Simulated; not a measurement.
## Run report: H₂₁O₁₀F, geometry relaxation (part 3 of 3)

H₂₁O₁₀F (disordered cell, 32 atoms in the cell); DFT PBE, scalar-relativistic, plane waves, PAW, no spin polarisation; cutoff 420 eV, 1×1×1 k-mesh, Fermi–Dirac smearing of 0.02 eV. The run did not end well. It belongs to a series of runs on one base structure; here: start relaxed.

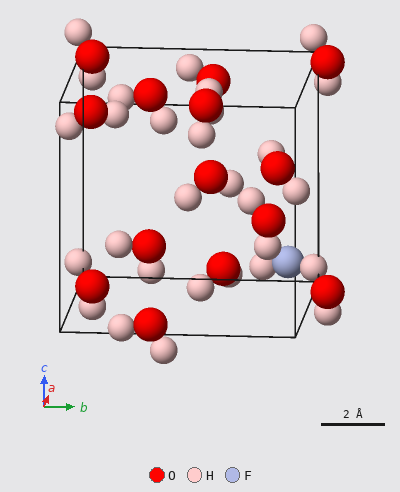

The geometry at step 12 of the log (spheres-only view of the cell of the calculation, seen at an oblique angle).

**Trajectory as extended XYZ, continued**
```
32
Lattice="7.5723 0.0000 0.0000 0.0000 7.5723 0.0000 0.0000 0.0000 7.5723" Properties=species:S:1:pos:R:3:forces:R:3 step=8 energy=-6819.60533
O     0.8303    5.1409    2.3191   -0.6666   0.4771  -0.4330
H    -0.0740    5.5198    2.1065    0.7941  -0.1977   0.3218
H     0.8639    4.3154    1.8008    0.1143   0.1236  -0.0291
O     4.9119    0.3997    6.1274   -0.8924   0.5308  -0.5777
H     4.3211    1.1720    5.9282    0.6405  -0.6716   0.3507
H     4.4664   -0.3050    5.6096    0.1916   0.2588   0.2474
O     4.3697    4.6356    7.3665   -0.1868  -0.7757   0.2240
H     4.0188    4.7894    6.4724   -0.0024  -0.0623  -0.1668
H     3.9637    3.7620    7.5941    0.3047   0.6834  -0.0488
O     5.8910    6.5742    2.5843   -0.1275  -0.8363   0.4010
H     5.0442    6.6256    2.0971    0.1008  -0.0906   0.0063
H     5.7637    5.8081    3.2070   -0.0016   0.7674  -0.5223
O     1.5630    2.5688    7.2938    0.1470   0.2246   0.1183
H     1.0390    3.0782    6.6458   -0.0618   0.0107   0.0094
H     1.0561    1.7341    7.3849   -0.2160  -0.2534   0.0298
O     2.2134    7.1429    4.6552   -0.1500   0.1044   0.1993
H     1.7039    6.7389    5.3835    0.0066   0.1099  -0.0967
H     1.6915    7.9401    4.4372    0.1996  -0.2464   0.0385
O     4.1128    4.2039    4.3338   -0.5025   0.2441  -0.6684
H     3.6055    4.8575    3.7892    0.3076  -0.3919   0.5695
H     3.8208    3.3599    3.9047    0.0882   0.3515  -0.0518
O     6.8148    3.8493    5.6173   -1.1986   0.4028   0.7838
H     6.3050    4.1280    6.4435    0.5669  -0.3393  -1.0445
H     6.0735    3.8480    4.9569    0.6169  -0.0278   0.4229
O     3.1242    2.4340    2.2990    0.1231  -0.7287  -0.0097
H     2.5471    2.6460    1.5387   -0.0699  -0.0023  -0.0990
H     3.2037    1.4504    2.2318   -0.1245   0.5886   0.0461
O     7.4143    0.2291    7.3756   -0.5393  -0.0746   0.0839
H     6.5903    0.4054    6.8392    0.3917  -0.1842   0.3373
H     7.0657   -0.2110    8.1849    0.2466   0.3452  -0.4601
F     2.6624    7.1589    1.6981   -0.1874  -0.3733   0.1808
H     2.0337    6.4835    1.9977    0.0877   0.0336  -0.1623
32
Lattice="7.5723 0.0000 0.0000 0.0000 7.5723 0.0000 0.0000 0.0000 7.5723" Properties=species:S:1:pos:R:3:forces:R:3 step=9 energy=-6819.94284
O     0.8880    5.2015    2.2283   -0.2411   0.3437  -0.2007
H    -0.0411    5.5457    2.1381    0.3220  -0.0729   0.1102
H     0.9106    4.3939    1.6826    0.0595   0.1102  -0.0611
O     4.9157    0.4282    6.0964   -0.7424   0.4275  -0.4026
H     4.3095    1.2045    6.0209    0.5660  -0.5148   0.2084
H     4.4044   -0.2489    5.6039    0.1334   0.2127   0.2635
O     4.4415    4.5785    7.3267   -0.5475  -0.7913   0.2200
H     4.0499    4.6512    6.4327    0.0688  -0.0970   0.0423
H     3.9497    3.8019    7.7097    0.5706   0.7587  -0.3002
O     5.8968    6.4744    2.5065   -0.2873  -0.8077   0.9187
H     5.0472    6.5423    2.0245    0.1521  -0.1220   0.0006
H     5.6786    5.8766    3.2843    0.1848   0.7530  -1.0338
O     1.5191    2.5754    7.3489    0.2197   0.1925   0.2020
H     1.0107    3.0950    6.6983   -0.1612   0.0508  -0.0344
H     1.0203    1.7295    7.4002   -0.2172  -0.1821  -0.0233
O     2.2739    7.1239    4.8000   -0.9870   0.3156   0.1914
H     1.6082    6.7660    5.4407    0.5177   0.3133  -0.3849
H     1.7846    7.8881    4.3989    0.5481  -0.7152   0.3153
O     4.1413    4.2224    4.2623   -1.2397   0.9533  -0.8030
H     3.5106    4.9457    3.9336    0.9333  -1.0929   0.6389
H     3.8197    3.4403    3.7369    0.1591   0.3617   0.0422
O     6.8076    3.8583    5.7189   -1.0021   0.3563   0.0900
H     6.2030    4.1518    6.4601    0.4416  -0.3047  -0.4872
H     6.1590    3.8567    4.9674    0.6286  -0.0825   0.5397
O     3.1327    2.3887    2.2488    0.0124  -0.3413   0.0438
H     2.5270    2.5995    1.5089   -0.0803   0.0086  -0.0980
H     3.1483    1.4073    2.2277    0.0276   0.2504  -0.0090
O     7.4312    0.2375    7.3307   -0.1530   0.0489  -0.0391
H     6.5805    0.3896    6.8452    0.1476  -0.0589   0.0720
H     7.1361   -0.1310    8.1823    0.0781   0.0489  -0.0755
F     2.7291    7.0713    1.7369   -0.3339  -0.3302   0.1553
H     2.0177    6.4180    1.9225    0.2228   0.0070  -0.1014
32
Lattice="7.5723 0.0000 0.0000 0.0000 7.5723 0.0000 0.0000 0.0000 7.5723" Properties=species:S:1:pos:R:3:forces:R:3 step=10 energy=-6820.20908
O     0.8819    5.1932    2.1221   -0.1843   0.2785  -0.1894
H    -0.0574    5.5236    2.0988    0.2681  -0.0608   0.0696
H     0.9001    4.4295    1.5127    0.0409   0.0839  -0.0333
O     4.9149    0.4606    6.1067   -0.6778   0.3588  -0.3290
H     4.3451    1.2618    6.0511    0.5035  -0.4448   0.1618
H     4.3385   -0.2088    5.6760    0.1464   0.1991   0.2188
O     4.4580    4.5550    7.3103   -0.5000  -0.7017   0.1701
H     4.0613    4.5834    6.4144    0.0808  -0.0485   0.0436
H     3.9817    3.7939    7.7338    0.4877   0.6408  -0.2468
O     5.8715    6.3560    2.4654   -0.2896  -0.6572   0.6756
H     5.0551    6.3969    1.9249    0.1926  -0.0908   0.0456
H     5.6097    5.7719    3.2344    0.1433   0.5832  -0.8351
O     1.4153    2.6672    7.4496    0.1413   0.1410   0.1594
H     0.9269    3.1608    6.7612   -0.1414   0.0471  -0.0309
H     0.9522    1.7963    7.4622   -0.1700  -0.1043   0.0057
O     2.3577    6.9732    4.8498   -0.8466   0.2881   0.1724
H     1.6781    6.6744    5.5035    0.4695   0.2319  -0.3439
H     1.8964    7.7222    4.3972    0.4722  -0.6373   0.2747
O     4.1294    4.3241    4.2514   -1.0735   0.7630  -0.6898
H     3.4752    5.0468    3.9897    0.7949  -0.8832   0.5234
H     3.8208    3.5623    3.6901    0.1396   0.3037   0.0967
O     6.8338    3.9014    5.7803   -0.8513   0.2598   0.0224
H     6.1923    4.1601    6.5001    0.3726  -0.2197  -0.3768
H     6.2228    3.8888    5.0030    0.5658  -0.0606   0.4773
O     3.1701    2.4278    2.2227   -0.0575  -0.2774  -0.0462
H     2.5044    2.6380    1.5323   -0.0099   0.0022   0.0000
H     3.1767    1.4469    2.2092    0.0675   0.2459  -0.0120
O     7.4439    0.2662    7.3283   -0.1330   0.0194  -0.0080
H     6.5839    0.3965    6.8540    0.1211  -0.0401   0.0534
H     7.1719   -0.1241    8.1780    0.0762   0.0553  -0.0880
F     2.7041    7.0544    1.7408   -0.2614  -0.2450   0.1213
H     1.9950    6.3835    1.8700    0.1130  -0.0302  -0.0622
32
Lattice="7.5723 0.0000 0.0000 0.0000 7.5723 0.0000 0.0000 0.0000 7.5723" Properties=species:S:1:pos:R:3:forces:R:3 step=11 energy=-6820.51370
O     0.8817    5.1869    2.0384    0.0096   0.1001  -0.2149
H    -0.0597    5.4999    2.0802    0.0668  -0.0101   0.0390
H     0.8887    4.4493    1.3920    0.0311   0.1057   0.0560
O     4.9327    0.4972    6.0628   -0.7977   0.0181  -0.2521
H     4.3993    1.3174    6.1166    0.3738  -0.2958   0.0534
H     4.2561   -0.1541    5.7421    0.4011   0.3661   0.2199
O     4.4539    4.5291    7.2816   -0.1862  -0.2903  -0.1432
H     4.0575    4.4840    6.3846    0.0869   0.0185   0.0825
H     4.0121    3.8007    7.7638    0.1568   0.1749   0.0166
O     5.8786    6.2556    2.4385   -0.3170  -0.1920  -0.0111
H     5.1109    6.3198    1.8278    0.3166  -0.1062   0.1888
H     5.5209    5.7232    3.1876   -0.0020   0.1354  -0.2844
O     1.3331    2.7341    7.5206    0.0166   0.0231   0.1376
H     0.8448    3.2136    6.8173   -0.1131   0.0434  -0.0187
H     0.8764    1.8553    7.5255   -0.0604   0.0067  -0.0173
O     2.4060    6.8643    4.9232   -0.5006   0.2351   0.0470
H     1.6958    6.6717    5.5753    0.2806   0.1188  -0.1729
H     2.0068    7.5664    4.3610    0.3216  -0.4773   0.2238
O     4.1153    4.4087    4.2075   -0.8499   0.5605  -0.2318
H     3.3889    5.0915    4.1195    0.6610  -0.5068   0.2174
H     3.7921    3.6738    3.6298    0.1016   0.0995   0.0001
O     6.8751    3.9409    5.8528   -0.5524   0.1052  -0.1012
H     6.1656    4.1488    6.5148    0.2270  -0.0688  -0.1355
H     6.3450    3.8781    5.0281    0.4195  -0.0168   0.3415
O     3.1931    2.4561    2.1888   -0.1655  -0.0859  -0.1915
H     2.4695    2.6419    1.5446    0.1444  -0.0225   0.1143
H     3.2487    1.4801    2.1698    0.0316   0.1493  -0.0009
O     7.4601    0.2828    7.3069   -0.0544   0.0440   0.0016
H     6.5949    0.3860    6.8395    0.0353  -0.0156  -0.0045
H     7.2058   -0.1000    8.1634    0.0705  -0.0099  -0.0228
F     2.6805    7.0325    1.7784   -0.0311   0.0030   0.0712
H     1.9810    6.3483    1.8412   -0.1219  -0.2092  -0.0077
32
Lattice="7.5723 0.0000 0.0000 0.0000 7.5723 0.0000 0.0000 0.0000 7.5723" Properties=species:S:1:pos:R:3:forces:R:3 step=12 energy=-6820.69980
O     0.8469    5.1749    2.0048    0.0129   0.0676  -0.2000
H    -0.1075    5.4446    2.0751    0.0430   0.0136   0.0288
H     0.8756    4.4365    1.3569    0.0150   0.0846   0.0745
O     4.9282    0.5157    6.0740   -0.7265  -0.0461  -0.2307
H     4.4185    1.3476    6.1339    0.2997  -0.2311   0.0454
H     4.2376   -0.1237    5.7559    0.4138   0.3497   0.2040
O     4.4970    4.4940    7.2916   -0.1661  -0.2140  -0.1505
H     4.0625    4.4405    6.4126    0.0973   0.0228   0.1069
H     4.0863    3.7721    7.8093    0.1205   0.1140   0.0512
O     5.8218    6.1376    2.4093   -0.3058  -0.1507  -0.1288
H     5.1026    6.1789    1.7400    0.3482  -0.0897   0.2265
H     5.4102    5.6245    3.1454   -0.0225   0.0783  -0.1914
O     1.2652    2.7913    7.5779   -0.0246  -0.0190   0.1088
H     0.7831    3.2609    6.8599   -0.0843   0.0494  -0.0257
H     0.8318    1.8993    7.5615   -0.0292   0.0421   0.0075
O     2.4805    6.7617    4.9594   -0.4652   0.2847  -0.0262
H     1.7532    6.6322    5.6075    0.2431   0.0907  -0.1729
H     2.1030    7.3985    4.3103    0.2912  -0.4570   0.2379
O     4.0987    4.4538    4.2227   -0.6525   0.4397  -0.2031
H     3.3733    5.1418    4.1997    0.5425  -0.4264   0.1777
H     3.7726    3.7502    3.6113    0.0693   0.0808   0.0113
O     6.9233    4.0149    5.8823   -0.4698   0.0820  -0.0944
H     6.1804    4.1883    6.5176    0.2003  -0.0513  -0.1122
H     6.4367    3.9245    5.0364    0.3592  -0.0046   0.3002
O     3.2542    2.5440    2.0981   -0.1953  -0.0571  -0.2252
H     2.4801    2.6928    1.5011    0.1886  -0.0177   0.1249
H     3.3186    1.5694    2.1233    0.0258   0.1482  -0.0059
O     7.4838    0.3049    7.2711   -0.0730   0.0103   0.0492
H     6.6038    0.3947    6.8288    0.0451  -0.0155  -0.0119
H     7.2680   -0.1266    8.1159    0.0828   0.0149  -0.0664
F     2.5363    7.0933    1.8650   -0.0969  -0.0845   0.0853
H     1.8850    6.3506    1.8651   -0.0859  -0.1090   0.0055
32
Lattice="7.5723 0.0000 0.0000 0.0000 7.5723 0.0000 0.0000 0.0000 7.5723" Properties=species:S:1:pos:R:3:forces:R:3 step=13 energy=-6820.87519
O     0.8267    5.1664    1.9732    0.0708   0.0921  -0.1145
H    -0.1291    5.4183    2.0723   -0.0642   0.0352   0.0530
H     0.8541    4.4200    1.3359    0.0341  -0.0083   0.0104
O     4.9286    0.5346    6.0599   -0.3062   0.0196  -0.0608
H     4.4495    1.3736    6.1715    0.1583  -0.0734   0.0279
H     4.2165   -0.0837    5.7750    0.1588   0.1147   0.0514
O     4.5147    4.4664    7.2887   -0.0876  -0.1510  -0.1179
H     4.0536    4.3764    6.4282    0.0693   0.0312   0.1180
H     4.1291    3.7726    7.8616    0.0700   0.0309   0.0501
O     5.8096    6.0646    2.3912   -0.2343  -0.0920  -0.2273
H     5.1532    6.0943    1.6623    0.2664  -0.0709   0.2069
H     5.3305    5.5736    3.1016   -0.0211   0.0073  -0.0656
O     1.2063    2.8292    7.6282   -0.0150  -0.0362   0.0985
H     0.7356    3.2978    6.8987   -0.0848   0.0680  -0.0372
H     0.7879    1.9307    7.5906   -0.0259   0.0375   0.0287
O     2.5125    6.7293    5.0105   -0.5389   0.4373  -0.4687
H     1.7444    6.6887    5.6216    0.2217   0.0613  -0.1669
H     2.1783    7.2407    4.2248    0.3737  -0.5627   0.6132
O     4.0991    4.4752    4.1988   -0.4807   0.2885  -0.0805
H     3.3733    5.1484    4.3150    0.3973  -0.2891   0.0063
H     3.7329    3.8190    3.5589    0.0668   0.0578   0.0409
O     6.9601    4.0746    5.9230   -0.3224   0.0286  -0.1065
H     6.1753    4.1992    6.5158    0.1418   0.0027  -0.0342
H     6.5372    3.9307    5.0544    0.2651   0.0155   0.2056
O     3.2925    2.6040    2.0085   -0.1755  -0.1119  -0.1531
H     2.4821    2.7194    1.4541    0.1360   0.0293   0.0407
H     3.3486    1.6320    2.0985    0.0622   0.1882  -0.0192
O     7.4969    0.3246    7.2486   -0.0845  -0.0688   0.1134
H     6.6089    0.3845    6.8168    0.0389   0.0063  -0.0132
H     7.3149   -0.1491    8.0806    0.0988   0.0622  -0.1396
F     2.4561    7.0970    1.9617   -0.0540  -0.0040   0.1240
H     1.8314    6.3305    1.8934   -0.1346  -0.1459   0.0169
32
Lattice="7.5723 0.0000 0.0000 0.0000 7.5723 0.0000 0.0000 0.0000 7.5723" Properties=species:S:1:pos:R:3:forces:R:3 step=14 energy=-6821.02702
O     0.7984    5.1533    1.9514    0.0966   0.1677  -0.0473
H    -0.1639    5.3751    2.0748   -0.0701   0.0487   0.0282
H     0.8420    4.4104    1.3104    0.0242  -0.0710   0.0033
O     4.9310    0.5570    6.0651   -0.0657   0.0890   0.0303
H     4.4851    1.4060    6.2146    0.0838  -0.0227   0.0048
H     4.2046   -0.0334    5.7722   -0.0193  -0.0259  -0.0284
O     4.5465    4.4111    7.3112   -0.0569  -0.0748  -0.1704
H     4.0376    4.3412    6.4769    0.0790   0.0336   0.1532
H     4.1794    3.7267    7.9090    0.0112  -0.0063   0.0959
O     5.7844    5.9768    2.3510   -0.2072  -0.0634  -0.1880
H     5.1718    5.9728    1.5862    0.2178  -0.0778   0.1673
H     5.2637    5.5263    3.0625    0.0160  -0.0130  -0.0540
O     1.1439    2.8639    7.6776   -0.0161  -0.0482   0.1044
H     0.6827    3.3366    6.9412   -0.0637   0.0767  -0.0729
H     0.7260    1.9656    7.6306    0.0050   0.0157   0.0227
O     2.5422    6.6999    5.0222   -0.5716   0.4635  -0.5964
H     1.7416    6.7494    5.5941    0.3210   0.0017  -0.2619
H     2.2664    7.0987    4.1448    0.2983  -0.4357   0.7786
O     4.0907    4.4967    4.1811   -0.2067   0.0617  -0.1074
H     3.3772    5.1634    4.3493    0.1722  -0.1563   0.0394
H     3.7108    3.8577    3.5333    0.0372   0.0901   0.0601
O     6.9968    4.1406    5.9570   -0.2853   0.0081  -0.1288
H     6.1780    4.2254    6.5110    0.1346   0.0011  -0.0253
H     6.6357    3.9532    5.0700    0.2183   0.0363   0.2030
O     3.3060    2.6821    1.9361   -0.0681  -0.2250  -0.1799
H     2.4812    2.7524    1.3947    0.0538   0.0734   0.0165
H     3.4156    1.7144    2.0297    0.0370   0.2314   0.0184
O     7.5182    0.3370    7.2181   -0.1048  -0.0875   0.1699
H     6.6176    0.3782    6.8092    0.0661   0.0005  -0.0119
H     7.3778   -0.1710    8.0392    0.0859   0.0807  -0.1885
F     2.3586    7.1026    2.1331   -0.1277  -0.1138   0.0889
H     1.7636    6.3136    1.9663   -0.0952  -0.0590   0.0769
32
Lattice="7.5723 0.0000 0.0000 0.0000 7.5723 0.0000 0.0000 0.0000 7.5723" Properties=species:S:1:pos:R:3:forces:R:3 step=15 energy=-6821.13808
O     0.7604    5.1569    1.9586    0.0980   0.0672  -0.0662
H    -0.2087    5.3639    2.0699   -0.1014   0.0330   0.0509
H     0.8315    4.3935    1.3412   -0.0261  -0.0197   0.0190
O     4.9291    0.5705    6.0896   -0.0407   0.0828   0.0217
H     4.5202    1.4406    6.2221    0.0645  -0.0425   0.0043
H     4.1933    0.0109    5.7590   -0.0247  -0.0174  -0.0348
O     4.5848    4.3755    7.3237   -0.1087  -0.0158  -0.2078
H     4.0186    4.3249    6.5249    0.1533   0.0356   0.2518
H     4.2158    3.7269    7.9640    0.0007  -0.0943   0.0459
O     5.7507    5.9184    2.3070   -0.2374  -0.1265  -0.3564
H     5.1918    5.8159    1.5042    0.2556  -0.0008   0.2799
H     5.2242    5.4672    3.0155    0.0000   0.0160  -0.0167
O     1.0865    2.8983    7.7314    0.0062  -0.0772   0.0618
H     0.6480    3.3686    6.9752   -0.0535   0.0902  -0.0277
H     0.6924    1.9905    7.6603   -0.0090   0.0130   0.0505
O     2.5752    6.7114    4.9929   -0.3784   0.2350  -0.1948
H     1.7646    6.7835    5.5439    0.2761  -0.0071  -0.2044
H     2.3164    7.0365    4.0852    0.1763  -0.2507   0.4677
O     4.0881    4.4892    4.1475   -0.1885  -0.0055  -0.0642
H     3.3948    5.1460    4.4132    0.1343  -0.0742  -0.1083
H     3.6670    3.8969    3.4809    0.0638   0.0973   0.1249
O     7.0335    4.2032    5.9835   -0.2838  -0.0440  -0.1590
H     6.1869    4.2332    6.5034    0.1722   0.0191  -0.0494
H     6.7338    3.9769    5.0828    0.1740   0.0652   0.2259
O     3.3500    2.7317    1.8249   -0.2289  -0.3638  -0.0069
H     2.4833    2.7854    1.3447    0.1252   0.0738  -0.0479
H     3.4268    1.7716    2.0144    0.1012   0.3674  -0.0815
O     7.5360    0.3545    7.2018   -0.0904  -0.1509   0.1944
H     6.6317    0.3702    6.7990    0.0697   0.0188   0.0142
H     7.4328   -0.2118    7.9913    0.0638   0.1415  -0.2332
F     2.2578    7.0829    2.3036    0.1908   0.3480   0.0347
H     1.6941    6.3000    2.0642   -0.3541  -0.4136   0.0115
```

**Outcome**

| quantity | value |
| --- | --- |
| outcome | not converged |
| wall time | 14 s |
| peak memory | 0.49 GiB |

**Diagnosis**

The run did not converge: “geometry relaxation did not converge after 15 steps: max|allowed force component| = 4.68e-1 eV/Å (threshold 3.0e-1). Raise `relax.max_steps` over both its present limit and 15, loosen `relax.f_tol`, or start from a geometry closer to equilibrium …” Its last values aren't those of a finished run. The input asks for low accuracy.

Hardware used: one thread of AMD EPYC 9R45 (Zen 5). The host was shared with other jobs. The program was a development build.
